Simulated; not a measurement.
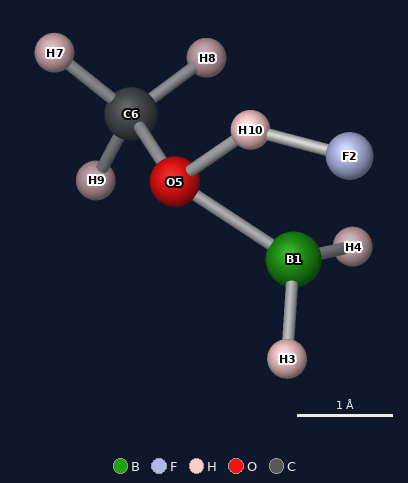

*The structure as given in the input (ball-and-stick view, seen at a tilt; atoms are numbered from 1 in the order of the input).*

Molecular dynamics, with input and output: CH6BFO (part 1 of 3)

CH6BFO, computed with RHF/6-31G*.

It belongs to a series of runs on one base structure; here: dynamics from the highest image of the converged band. Figures and captions count atoms from 1; the log counts them from 0 in places.

### Input
```yaml
crystal:
  periodic: [false, false, false]
  atoms:
    - { symbol: B, position_ang: [-0.065094, -0.227142, -0.015198] }
    - { symbol: F, position_ang: [-0.065843, -0.08729, 1.648877] }
    - { symbol: H, position_ang: [0.817446, 0.455656, -0.411648] }
    - { symbol: H, position_ang: [-1.181989, -0.083391, -0.395634] }
    - { symbol: O, position_ang: [0.326167, -1.645729, 0.250119] }
    - { symbol: C, position_ang: [-0.530648, -2.708142, -0.118684] }
    - { symbol: H, position_ang: [-0.137376, -3.618911, 0.309211] }
    - { symbol: H, position_ang: [-1.538591, -2.537642, 0.239881] }
    - { symbol: H, position_ang: [-0.54346, -2.795836, -1.195842] }
    - { symbol: H, position_ang: [0.209185, -1.125774, 1.373919] }
basis:
  gaussian: { orbitals: "6-31G*" }
hamiltonian:
  xc: hf
md:
  timestep: 0.5
  n_steps: 200
  ensemble: nve
  temperature: 100.0
  initial_velocities: maxwell_boltzmann
  seed: 9898
```

Hardware: 1 thread of Arm Neoverse V2, 24 GiB of memory available, shared host.

Launched with:
```bash
dft run input.yaml --threads 1 --pin off --max-ram 2048MiB --backend cpu --events-out ev --progress --plain --runs-dir out
```

### What the program printed
```
Engine: dft, aarch64-unknown-linux-gnu
Functional definition: HF
  exchange = exact_x
  correlation = 0
809 factors; integrals over basis functions are off by at most 4.8e-4 eV
mean field evaluation 1: about -6537.5081 eV, gradient 2.9e1 eV
mean field evaluation 2: about -6537.5716 eV, gradient 2.9e1 eV
mean field evaluation 4: about -6539.3763 eV, gradient 3.1e0 eV
mean field evaluation 8: about -6539.4014 eV, gradient 1.0e-1 eV
mean field -6539.40141845 eV, -240.3185695626 hartree, gradient 1.5e-5 eV, S^2 0.000000; 0 other end points of the search recorded, 0 dependent functions left out
the calculation of the forces begins
reference -6539.40141845 eV, -240.3185695626 hartree; 17, 17 occupied and 55, 55 virtual orbitals, 809 factors
md step     0: t =     0.00 fs  T =   100.0 K  F+E_penalty+E_count = -6539.40141845 eV  E_kin = 0.103408 eV  conserved = -6539.29801045 eV  (34 SCF iters)
these checks for a lower state are left out or cut short: starts, cluster_reference, orbital_swaps, neighbouring_geometries, increment
809 factors; integrals over basis functions are off by at most 4.7e-4 eV
mean field evaluation 16: about -6539.3994 eV, gradient 1.2e-3 eV
mean field -6539.39935260 eV, -240.3184936438 hartree, gradient 1.6e-5 eV, S^2 0.000000; 0 other end points of the search recorded, 0 dependent functions left out
the calculation of the forces begins
reference -6539.39935260 eV, -240.3184936438 hartree; 17, 17 occupied and 55, 55 virtual orbitals, 809 factors
md step     1: t =     0.50 fs  T =    98.0 K  F+E_penalty+E_count = -6539.39935260 eV  E_kin = 0.101372 eV  conserved = -6539.29798033 eV  (25 SCF iters)
[... from here on the SCF iterations and repeated set-up lines of each step are left out, up to the last step ...]
md step     2: t =     1.00 fs  T =    92.5 K  F+E_penalty+E_count = -6539.39356802 eV  E_kin = 0.095670 eV  conserved = -6539.29789771 eV  (26 SCF iters)
md step     3: t =     1.50 fs  T =    84.7 K  F+E_penalty+E_count = -6539.38536937 eV  E_kin = 0.087583 eV  conserved = -6539.29778655 eV  (26 SCF iters)
md step     4: t =     2.00 fs  T =    76.2 K  F+E_penalty+E_count = -6539.37651532 eV  E_kin = 0.078840 eV  conserved = -6539.29767576 eV  (26 SCF iters)
md step     5: t =     2.50 fs  T =    68.8 K  F+E_penalty+E_count = -6539.36876246 eV  E_kin = 0.071171 eV  conserved = -6539.29759137 eV  (26 SCF iters)
md step     6: t =     3.00 fs  T =    63.7 K  F+E_penalty+E_count = -6539.36345372 eV  E_kin = 0.065904 eV  conserved = -6539.29755018 eV  (26 SCF iters)
md step     7: t =     3.50 fs  T =    61.6 K  F+E_penalty+E_count = -6539.36125324 eV  E_kin = 0.063697 eV  conserved = -6539.29755590 eV  (25 SCF iters)
md step     8: t =     4.00 fs  T =    62.4 K  F+E_penalty+E_count = -6539.36209101 eV  E_kin = 0.064493 eV  conserved = -6539.29759756 eV  (26 SCF iters)
md step     9: t =     4.50 fs  T =    65.5 K  F+E_penalty+E_count = -6539.36533409 eV  E_kin = 0.067681 eV  conserved = -6539.29765312 eV  (26 SCF iters)
md step    10: t =     5.00 fs  T =    70.1 K  F+E_penalty+E_count = -6539.37013735 eV  E_kin = 0.072442 eV  conserved = -6539.29769497 eV  (33 SCF iters)
md step    11: t =     5.50 fs  T =    75.6 K  F+E_penalty+E_count = -6539.37587380 eV  E_kin = 0.078174 eV  conserved = -6539.29769992 eV  (32 SCF iters)
md step    12: t =     6.00 fs  T =    82.0 K  F+E_penalty+E_count = -6539.38249407 eV  E_kin = 0.084835 eV  conserved = -6539.29765886 eV  (32 SCF iters)
md step    13: t =     6.50 fs  T =    90.0 K  F+E_penalty+E_count = -6539.39066426 eV  E_kin = 0.093082 eV  conserved = -6539.29758271 eV  (32 SCF iters)
md step    14: t =     7.00 fs  T =   100.7 K  F+E_penalty+E_count = -6539.40159354 eV  E_kin = 0.104093 eV  conserved = -6539.29750085 eV  (32 SCF iters)
md step    15: t =     7.50 fs  T =   115.2 K  F+E_penalty+E_count = -6539.41658867 eV  E_kin = 0.119139 eV  conserved = -6539.29744977 eV  (32 SCF iters)
md step    16: t =     8.00 fs  T =   134.5 K  F+E_penalty+E_count = -6539.43650999 eV  E_kin = 0.139053 eV  conserved = -6539.29745741 eV  (32 SCF iters)
md step    17: t =     8.50 fs  T =   158.4 K  F+E_penalty+E_count = -6539.46135794 eV  E_kin = 0.163824 eV  conserved = -6539.29753423 eV  (32 SCF iters)
md step    18: t =     9.00 fs  T =   186.1 K  F+E_penalty+E_count = -6539.49013471 eV  E_kin = 0.192461 eV  conserved = -6539.29767346 eV  (32 SCF iters)
md step    19: t =     9.50 fs  T =   215.8 K  F+E_penalty+E_count = -6539.52097821 eV  E_kin = 0.223122 eV  conserved = -6539.29785620 eV  (32 SCF iters)
md step    20: t =    10.00 fs  T =   245.1 K  F+E_penalty+E_count = -6539.55148863 eV  E_kin = 0.253437 eV  conserved = -6539.29805116 eV  (32 SCF iters)
md step    21: t =    10.50 fs  T =   271.8 K  F+E_penalty+E_count = -6539.57923713 eV  E_kin = 0.281031 eV  conserved = -6539.29820594 eV  (31 SCF iters)
md step    22: t =    11.00 fs  T =   294.3 K  F+E_penalty+E_count = -6539.60255183 eV  E_kin = 0.304306 eV  conserved = -6539.29824609 eV  (33 SCF iters)
md step    23: t =    11.50 fs  T =   312.8 K  F+E_penalty+E_count = -6539.62154836 eV  E_kin = 0.323438 eV  conserved = -6539.29811016 eV  (32 SCF iters)
md step    24: t =    12.00 fs  T =   329.8 K  F+E_penalty+E_count = -6539.63886857 eV  E_kin = 0.341044 eV  conserved = -6539.29782499 eV  (31 SCF iters)
md step    25: t =    12.50 fs  T =   349.6 K  F+E_penalty+E_count = -6539.65910548 eV  E_kin = 0.361554 eV  conserved = -6539.29755140 eV  (32 SCF iters)
md step    26: t =    13.00 fs  T =   376.1 K  F+E_penalty+E_count = -6539.68639642 eV  E_kin = 0.388896 eV  conserved = -6539.29750050 eV  (31 SCF iters)
md step    27: t =    13.50 fs  T =   409.8 K  F+E_penalty+E_count = -6539.72146289 eV  E_kin = 0.423716 eV  conserved = -6539.29774701 eV  (32 SCF iters)
md step    28: t =    14.00 fs  T =   447.3 K  F+E_penalty+E_count = -6539.76068507 eV  E_kin = 0.462549 eV  conserved = -6539.29813603 eV  (32 SCF iters)
md step    29: t =    14.50 fs  T =   483.5 K  F+E_penalty+E_count = -6539.79842263 eV  E_kin = 0.500013 eV  conserved = -6539.29840964 eV  (32 SCF iters)
md step    30: t =    15.00 fs  T =   514.9 K  F+E_penalty+E_count = -6539.83080911 eV  E_kin = 0.532402 eV  conserved = -6539.29840746 eV  (32 SCF iters)
md step    31: t =    15.50 fs  T =   541.6 K  F+E_penalty+E_count = -6539.85816382 eV  E_kin = 0.560017 eV  conserved = -6539.29814727 eV  (32 SCF iters)
md step    32: t =    16.00 fs  T =   567.7 K  F+E_penalty+E_count = -6539.88477693 eV  E_kin = 0.587009 eV  conserved = -6539.29776801 eV  (32 SCF iters)
md step    33: t =    16.50 fs  T =   598.9 K  F+E_penalty+E_count = -6539.91679919 eV  E_kin = 0.619361 eV  conserved = -6539.29743859 eV  (32 SCF iters)
md step    34: t =    17.00 fs  T =   640.5 K  F+E_penalty+E_count = -6539.95958688 eV  E_kin = 0.662289 eV  conserved = -6539.29729795 eV  (32 SCF iters)
md step    35: t =    17.50 fs  T =   694.4 K  F+E_penalty+E_count = -6540.01548437 eV  E_kin = 0.718060 eV  conserved = -6539.29742452 eV  (32 SCF iters)
md step    36: t =    18.00 fs  T =   758.9 K  F+E_penalty+E_count = -6540.08258736 eV  E_kin = 0.784773 eV  conserved = -6539.29781448 eV  (31 SCF iters)
md step    37: t =    18.50 fs  T =   828.3 K  F+E_penalty+E_count = -6540.15485609 eV  E_kin = 0.856491 eV  conserved = -6539.29836466 eV  (31 SCF iters)
md step    38: t =    19.00 fs  T =   894.5 K  F+E_penalty+E_count = -6540.22384040 eV  E_kin = 0.924969 eV  conserved = -6539.29887103 eV  (31 SCF iters)
md step    39: t =    19.50 fs  T =   950.4 K  F+E_penalty+E_count = -6540.28191957 eV  E_kin = 0.982829 eV  conserved = -6539.29909028 eV  (31 SCF iters)
md step    40: t =    20.00 fs  T =   993.3 K  F+E_penalty+E_count = -6540.32600465 eV  E_kin = 1.027116 eV  conserved = -6539.29888865 eV  (30 SCF iters)
md step    41: t =    20.50 fs  T =  1026.0 K  F+E_penalty+E_count = -6540.35938726 eV  E_kin = 1.060968 eV  conserved = -6539.29841883 eV  (31 SCF iters)
md step    42: t =    21.00 fs  T =  1055.2 K  F+E_penalty+E_count = -6540.38928491 eV  E_kin = 1.091180 eV  conserved = -6539.29810496 eV  (31 SCF iters)
md step    43: t =    21.50 fs  T =  1085.3 K  F+E_penalty+E_count = -6540.42057739 eV  E_kin = 1.122274 eV  conserved = -6539.29830362 eV  (34 SCF iters)
md step    44: t =    22.00 fs  T =  1113.8 K  F+E_penalty+E_count = -6540.45067462 eV  E_kin = 1.151728 eV  conserved = -6539.29894625 eV  (32 SCF iters)
md step    45: t =    22.50 fs  T =  1132.3 K  F+E_penalty+E_count = -6540.47050169 eV  E_kin = 1.170891 eV  conserved = -6539.29961026 eV  (31 SCF iters)
md step    46: t =    23.00 fs  T =  1132.1 K  F+E_penalty+E_count = -6540.47061719 eV  E_kin = 1.170697 eV  conserved = -6539.29992068 eV  (30 SCF iters)
md step    47: t =    23.50 fs  T =  1109.2 K  F+E_penalty+E_count = -6540.44684236 eV  E_kin = 1.147048 eV  conserved = -6539.29979386 eV  (31 SCF iters)
md step    48: t =    24.00 fs  T =  1066.0 K  F+E_penalty+E_count = -6540.40171597 eV  E_kin = 1.102345 eV  conserved = -6539.29937063 eV  (32 SCF iters)
md step    49: t =    24.50 fs  T =  1009.2 K  F+E_penalty+E_count = -6540.34248159 eV  E_kin = 1.043637 eV  conserved = -6539.29884415 eV  (32 SCF iters)
md step    50: t =    25.00 fs  T =   947.4 K  F+E_penalty+E_count = -6540.27806806 eV  E_kin = 0.979707 eV  conserved = -6539.29836096 eV  (32 SCF iters)
md step    51: t =    25.50 fs  T =   888.4 K  F+E_penalty+E_count = -6540.21665811 eV  E_kin = 0.918650 eV  conserved = -6539.29800842 eV  (32 SCF iters)
md step    52: t =    26.00 fs  T =   837.8 K  F+E_penalty+E_count = -6540.16419461 eV  E_kin = 0.866366 eV  conserved = -6539.29782911 eV  (32 SCF iters)
md step    53: t =    26.50 fs  T =   798.7 K  F+E_penalty+E_count = -6540.12369699 eV  E_kin = 0.825878 eV  conserved = -6539.29781891 eV  (31 SCF iters)
md step    54: t =    27.00 fs  T =   771.3 K  F+E_penalty+E_count = -6540.09543725 eV  E_kin = 0.797536 eV  conserved = -6539.29790174 eV  (32 SCF iters)
md step    55: t =    27.50 fs  T =   754.6 K  F+E_penalty+E_count = -6540.07828343 eV  E_kin = 0.780361 eV  conserved = -6539.29792215 eV  (31 SCF iters)
md step    56: t =    28.00 fs  T =   748.9 K  F+E_penalty+E_count = -6540.07215227 eV  E_kin = 0.774424 eV  conserved = -6539.29772843 eV  (32 SCF iters)
md step    57: t =    28.50 fs  T =   757.0 K  F+E_penalty+E_count = -6540.08017069 eV  E_kin = 0.782815 eV  conserved = -6539.29735575 eV  (31 SCF iters)
md step    58: t =    29.00 fs  T =   784.0 K  F+E_penalty+E_count = -6540.10788439 eV  E_kin = 0.810753 eV  conserved = -6539.29713121 eV  (32 SCF iters)
md step    59: t =    29.50 fs  T =   832.5 K  F+E_penalty+E_count = -6540.15829534 eV  E_kin = 0.860852 eV  conserved = -6539.29744333 eV  (31 SCF iters)
md step    60: t =    30.00 fs  T =   897.4 K  F+E_penalty+E_count = -6540.22626474 eV  E_kin = 0.927956 eV  conserved = -6539.29830915 eV  (32 SCF iters)
md step    61: t =    30.50 fs  T =   966.1 K  F+E_penalty+E_count = -6540.29835425 eV  E_kin = 0.999069 eV  conserved = -6539.29928503 eV  (32 SCF iters)
md step    62: t =    31.00 fs  T =  1024.5 K  F+E_penalty+E_count = -6540.35930212 eV  E_kin = 1.059434 eV  conserved = -6539.29986823 eV  (32 SCF iters)
md step    63: t =    31.50 fs  T =  1063.4 K  F+E_penalty+E_count = -6540.39954282 eV  E_kin = 1.099665 eV  conserved = -6539.29987751 eV  (31 SCF iters)
md step    64: t =    32.00 fs  T =  1081.9 K  F+E_penalty+E_count = -6540.41819708 eV  E_kin = 1.118736 eV  conserved = -6539.29946146 eV  (32 SCF iters)
md step    65: t =    32.50 fs  T =  1085.2 K  F+E_penalty+E_count = -6540.42107343 eV  E_kin = 1.122179 eV  conserved = -6539.29889479 eV  (34 SCF iters)
md step    66: t =    33.00 fs  T =  1081.2 K  F+E_penalty+E_count = -6540.41651123 eV  E_kin = 1.118096 eV  conserved = -6539.29841573 eV  (32 SCF iters)
md step    67: t =    33.50 fs  T =  1076.7 K  F+E_penalty+E_count = -6540.41159595 eV  E_kin = 1.113427 eV  conserved = -6539.29816913 eV  (32 SCF iters)
md step    68: t =    34.00 fs  T =  1074.9 K  F+E_penalty+E_count = -6540.40978722 eV  E_kin = 1.111581 eV  conserved = -6539.29820583 eV  (31 SCF iters)
md step    69: t =    34.50 fs  T =  1075.0 K  F+E_penalty+E_count = -6540.41010076 eV  E_kin = 1.111616 eV  conserved = -6539.29848437 eV  (31 SCF iters)
md step    70: t =    35.00 fs  T =  1072.4 K  F+E_penalty+E_count = -6540.40784473 eV  E_kin = 1.108982 eV  conserved = -6539.29886257 eV  (32 SCF iters)
md step    71: t =    35.50 fs  T =  1061.7 K  F+E_penalty+E_count = -6540.39697683 eV  E_kin = 1.097870 eV  conserved = -6539.29910707 eV  (32 SCF iters)
md step    72: t =    36.00 fs  T =  1039.4 K  F+E_penalty+E_count = -6540.37378482 eV  E_kin = 1.074805 eV  conserved = -6539.29897992 eV  (31 SCF iters)
md step    73: t =    36.50 fs  T =  1007.6 K  F+E_penalty+E_count = -6540.34039918 eV  E_kin = 1.041968 eV  conserved = -6539.29843114 eV  (32 SCF iters)
md step    74: t =    37.00 fs  T =   974.3 K  F+E_penalty+E_count = -6540.30525838 eV  E_kin = 1.007499 eV  conserved = -6539.29775988 eV  (32 SCF iters)
md step    75: t =    37.50 fs  T =   948.6 K  F+E_penalty+E_count = -6540.27843145 eV  E_kin = 0.980966 eV  conserved = -6539.29746565 eV  (32 SCF iters)
md step    76: t =    38.00 fs  T =   934.6 K  F+E_penalty+E_count = -6540.26425121 eV  E_kin = 0.966465 eV  conserved = -6539.29778590 eV  (32 SCF iters)
md step    77: t =    38.50 fs  T =   927.8 K  F+E_penalty+E_count = -6540.25787290 eV  E_kin = 0.959436 eV  conserved = -6539.29843708 eV  (31 SCF iters)
md step    78: t =    39.00 fs  T =   919.1 K  F+E_penalty+E_count = -6540.24934760 eV  E_kin = 0.950434 eV  conserved = -6539.29891349 eV  (32 SCF iters)
md step    79: t =    39.50 fs  T =   901.4 K  F+E_penalty+E_count = -6540.23108849 eV  E_kin = 0.932147 eV  conserved = -6539.29894120 eV  (32 SCF iters)
md step    80: t =    40.00 fs  T =   873.8 K  F+E_penalty+E_count = -6540.20220441 eV  E_kin = 0.903609 eV  conserved = -6539.29859537 eV  (32 SCF iters)
md step    81: t =    40.50 fs  T =   840.9 K  F+E_penalty+E_count = -6540.16767222 eV  E_kin = 0.869549 eV  conserved = -6539.29812288 eV  (32 SCF iters)
md step    82: t =    41.00 fs  T =   809.4 K  F+E_penalty+E_count = -6540.13468925 eV  E_kin = 0.836938 eV  conserved = -6539.29775173 eV  (31 SCF iters)
md step    83: t =    41.50 fs  T =   784.7 K  F+E_penalty+E_count = -6540.10907383 eV  E_kin = 0.811461 eV  conserved = -6539.29761247 eV  (25 SCF iters)
md step    84: t =    42.00 fs  T =   769.1 K  F+E_penalty+E_count = -6540.09308908 eV  E_kin = 0.795352 eV  conserved = -6539.29773677 eV  (24 SCF iters)
md step    85: t =    42.50 fs  T =   760.9 K  F+E_penalty+E_count = -6540.08486785 eV  E_kin = 0.786797 eV  conserved = -6539.29807116 eV  (32 SCF iters)
md step    86: t =    43.00 fs  T =   755.1 K  F+E_penalty+E_count = -6540.07929397 eV  E_kin = 0.780818 eV  conserved = -6539.29847639 eV  (32 SCF iters)
md step    87: t =    43.50 fs  T =   746.1 K  F+E_penalty+E_count = -6540.07030576 eV  E_kin = 0.771574 eV  conserved = -6539.29873129 eV  (34 SCF iters)
md step    88: t =    44.00 fs  T =   730.9 K  F+E_penalty+E_count = -6540.05440971 eV  E_kin = 0.755808 eV  conserved = -6539.29860202 eV  (31 SCF iters)
md step    89: t =    44.50 fs  T =   711.9 K  F+E_penalty+E_count = -6540.03415769 eV  E_kin = 0.736136 eV  conserved = -6539.29802132 eV  (31 SCF iters)
md step    90: t =    45.00 fs  T =   697.8 K  F+E_penalty+E_count = -6540.01885783 eV  E_kin = 0.721591 eV  conserved = -6539.29726675 eV  (32 SCF iters)
```

Time and hardware: the run behind this (10 atoms in its input) took 2.6 min (wall time) on one thread of Arm Neoverse V2. The machine was shared, and the program was a development build.
